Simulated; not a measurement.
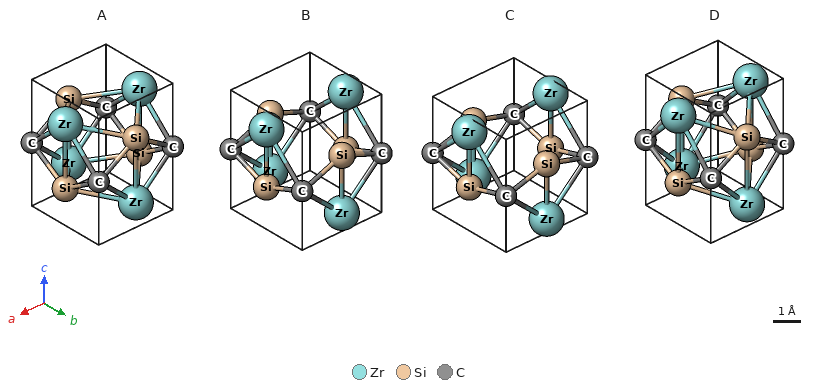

4 geometries from one relaxation of crystalline Zr$_{2}$Si$_{2}$C (a generated structure, set up in P-4m2) (coarse preliminary run), in shuffled order. Style: ball-and-stick. Shown: the cell of the calculation, from a free direction.

Computed with DFT PBE, scalar-relativistic, plane waves, PAW. Settings: plane-wave cutoff 420 eV; k-point mesh 4 × 4 × 4; occupations gaussian; smearing width 0.1 eV; no spin polarisation; cell and atoms relaxed; force threshold 0.04 eV/Å; at most 70 steps.

Order the frames from highest to lowest energy.

Answer. C, B, A, D. They are steps 0, 1, 3, 17, at +3.611 eV per cell of the calculation, +1.682 eV per cell of the calculation, +0.110 eV per cell of the calculation relative to the last. Over 13 accepted moves (17 points after the start) the energy falls by 3.611 eV per cell of the calculation. Largest force component: 2.3 eV/Å at the start, 0.0036 eV/Å at the end. Pressure: 4.15 GPa at the start and −0.01 GPa at the end. The line search rejected the trial steps at points 7, 10 of the run. The SCF was repeated twice at an unchanged geometry on a basis and grid sized afresh for the cell, which shifted the energy by 11.0 meV per cell of the calculation at most. The largest moves relative to the cell, 0.40 Å, are those of Si atoms. By element the largest moves are Si 0.40 Å, Zr 0.24 Å. C stays in place. The drawn cell changes as follows: a = b 4.094 → 3.643 Å (−11.0 %), c 4.966 → 5.732 Å (+15.4 %); the volume changes by −8.6 %. Among the contacts that change: Si–Zr 2.422 → 2.955 Å, Si–Zr 3.174 → 2.716 Å, Si–Zr 2.544 → 2.777 Å, C–Zr 2.767 → 2.638 Å. Among the angles between lasting bonds that change: C–Si–C 149.4° → 120.2°, Zr–Si–C 74.7° → 60.1°, Zr–Si–C 105.3° → 119.9°. The space group stays P-4m2 (No. 115). The run took 31 s on 1 thread of AMD EPYC 9R45 96-Core Processor (Zen 5), with other jobs on the host, peak memory 0.4 GiB.

Limits of the set-up: the k-point mesh is coarse for a cell with partly filled bands.
